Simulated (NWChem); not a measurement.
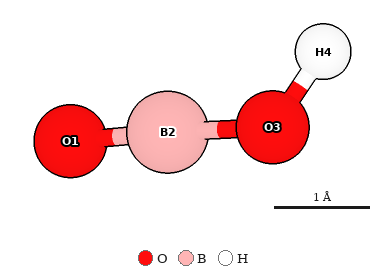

**Figure 1.** The structure (ball-and-stick view, seen at a tilt; atoms are numbered from 1 in the order of the input). Bond lengths as drawn: B–O 1.21 to 1.32 Å and H–O 0.96 Å.

## BHO2: single-point calculation

BHO2, computed with MP2/3-21G, RHF (NWChem 7.3.0).

Input file:
```
echo
start calc
memory stack 880 mb heap 220 mb global 1100 mb

geometry units angstrom noautosym nocenter noautoz
 O     -0.581720     0.596350    -4.747620
 B     -1.546670     0.194060    -5.357760
 O     -2.581580    -0.216930    -6.069870
 H     -3.218730    -0.782320    -5.626880
end

basis "ao basis" spherical bse
 * library 3-21G
end

scf
 thresh 1e-08
 maxiter 80
 print low
end

mp2
 freeze core 3
 tight
end

task mp2 energy
```

Launch command:
```bash
nwchem calc.nw > calc.out
```

Log:
```
============================== echo of input deck ==============================
echo
start calc
memory stack 880 mb heap 220 mb global 1100 mb

geometry units angstrom noautosym nocenter noautoz
 O     -0.581720     0.596350    -4.747620
 B     -1.546670     0.194060    -5.357760
 O     -2.581580    -0.216930    -6.069870
 H     -3.218730    -0.782320    -5.626880
end

basis "ao basis" spherical bse
 * library 3-21G
end

scf
 thresh 1e-08
 maxiter 80
 print low
end

mp2
 freeze core 3
 tight
end

task mp2 energy
================================================================================

             Northwest Computational Chemistry Package (NWChem) 7.3.0
             --------------------------------------------------------

           Job information
           ---------------

    nwchem branch   = 7.3.0
    use scalapack   = T
    input           = calc.nw
    prefix          = calc.
    data base       = ./calc.db
    status          = startup
    nproc           =        1

           Memory information
           ------------------

    heap     =     28835840 doubles =      220.0 Mbytes
    stack    =    115343357 doubles =      880.0 Mbytes
    global   =    144179200 doubles =     1100.0 Mbytes (distinct from heap & stack)
    total    =    288358397 doubles =     2200.0 Mbytes
    verify   = yes
    hardfail = no

           Directory information
           ---------------------

  0 permanent = .
  0 scratch   = .

                                NWChem Input Module
                                -------------------

 Scaling coordinates for geometry "geometry" by  1.889725989
 (inverse scale =  0.529177249)

                             Geometry "geometry" -> ""
                             -------------------------

 Output coordinates in angstroms (scale by  1.889725989 to convert to a.u.)

  No.       Tag          Charge          X              Y              Z
 ---- ---------------- ---------- -------------- -------------- --------------
    1 O                    8.0000    -0.58172000     0.59635000    -4.74762000
    2 B                    5.0000    -1.54667000     0.19406000    -5.35776000
    3 O                    8.0000    -2.58158000    -0.21693000    -6.06987000
    4 H                    1.0000    -3.21873000    -0.78232000    -5.62688000

      Atomic Mass
      -----------

      O                 15.994910
      B                 11.009310
      H                  1.007825

 Effective nuclear repulsion energy (a.u.)      54.0056306265

            Nuclear Dipole moment (a.u.)
            ----------------------------
        X                 Y               Z
 ---------------- ---------------- ----------------
   -68.5185919624     6.0912293680  -224.7934888071

            XYZ format geometry
            -------------------
     4
 geometry
 O                    -0.58172000     0.59635000    -4.74762000
 B                    -1.54667000     0.19406000    -5.35776000
 O                    -2.58158000    -0.21693000    -6.06987000
 H                    -3.21873000    -0.78232000    -5.62688000

 ==============================================================================
                                internuclear distances
 ------------------------------------------------------------------------------
       center one      |      center two      | atomic units |  angstroms
 ------------------------------------------------------------------------------
    2 B                |   1 O                |     2.28746  |     1.21047
    3 O                |   2 B                |     2.49777  |     1.32176
    4 H                |   3 O                |     1.81440  |     0.96014
 ------------------------------------------------------------------------------
                         number of included internuclear distances:          3
 ==============================================================================

 ==============================================================================
                                 internuclear angles
 ------------------------------------------------------------------------------
        center 1       |       center 2       |       center 3       |  degrees
 ------------------------------------------------------------------------------
    1 O                |   2 B                |   3 O                |   177.53
    2 B                |   3 O                |   4 H                |   117.01
 ------------------------------------------------------------------------------
                            number of included internuclear angles:          2
 ==============================================================================

 Summary of "ao basis" -> "" (spherical)
 ------------------------------------------------------------------------------
       Tag                 Description            Shells   Functions and Types
 ---------------- ------------------------------  ------  ---------------------
 *                           3-21G                    on all atoms

                      Basis "ao basis" -> "ao basis" (spherical)
                      -----
  [basis functions not shown]

 Summary of "ao basis" -> "ao basis" (spherical)
 ------------------------------------------------------------------------------
       Tag                 Description            Shells   Functions and Types
 ---------------- ------------------------------  ------  ---------------------
 O                           3-21G                   5        9   3s2p
 B                           3-21G                   5        9   3s2p
 H                           3-21G                   2        2   2s

                                 NWChem SCF Module
                                 -----------------

  ao basis        = "ao basis"
  functions       =    29
  atoms           =     4
  closed shells   =    11
  open shells     =     0
  charge          =   0.00
  wavefunction    = RHF
  input vectors   = atomic
  output vectors  = ./calc.movecs
  use symmetry    = F
  symmetry adapt  = F

 Forming initial guess at       0.0s

 Starting SCF solution at       0.0s

       Final RHF  results
       ------------------

         Total SCF energy =   -174.104785402816
      One-electron energy =   -346.288118527260
      Two-electron energy =    118.177702497954
 Nuclear repulsion energy =     54.005630626490

        Time for solution =      0.2s

                   NWChem MP2 Semi-direct Energy/Gradient Module
                   ---------------------------------------------

  Basis functions       =     29
  Molecular orbitals    =     29
  Frozen core           =      3
  Frozen virtuals       =      0
  Active alpha occupied =      8
  Active beta occupied  =      8
  Active alpha virtual  =     18
  Active beta virtual   =     18
  Use MO symmetry       = F
  Use skeleton AO sym   = F

  AO/Fock/Back tols     =   1.0D-11  1.0D-11  1.0D-11

 GA uses MA = F    GA memory limited = T

 Available:
  local mem=  1.26D+08
 global mem=  1.44D+08
 local disk=  0.00D+00
   1 passes of   8:        2097152                       3037                    209566.
   1 passes of   8: M    126155312           G      144177518           F     124058160.

 Semi-direct pass number   1 of   1  for RHF alpha+beta  at        0.2s
 Done moints_semi at        0.3s
 Done maket at        0.3s
 Done multipass loop at        0.3s

          -------------------------------------------
          SCF energy                -174.104785402816
          Correlation energy          -0.299622547688
          Singlet pairs               -0.180177114796
          Triplet pairs               -0.119445432892
          Total MP2 energy          -174.404407950504
          -------------------------------------------

          ---------------------------------------------------
                    Spin Component Scaled (SCS) MP2
          Same spin pairs                     -0.079630288594
          Same spin scaling factor             0.333333333333
          Opposite spin pairs                 -0.219992259093
          Opposite spin scaling fact.          1.200000000000
          SCS-MP2 correlation energy          -0.290534140444
          Total SCS-MP2 energy              -174.395319543260
          ---------------------------------------------------

 -----------------------
 Task  times  cpu:        0.2s     wall:        0.2s
 Total times  cpu:        0.3s     wall:        0.3s
```

Key numbers:

| quantity | value |
| --- | --- |
| outcome | converged |
| total energy | −174.404408 hartree |
| SCF energy | −174.104785 hartree |
| correlation energy | −0.299623 hartree |
| basis functions | 29 |
| hardware | 1 thread of Intel Xeon (Granite Rapids), 16 GiB of memory available, shared host |
| wall time | 0.8 s |
| peak memory | 0.099 GiB |
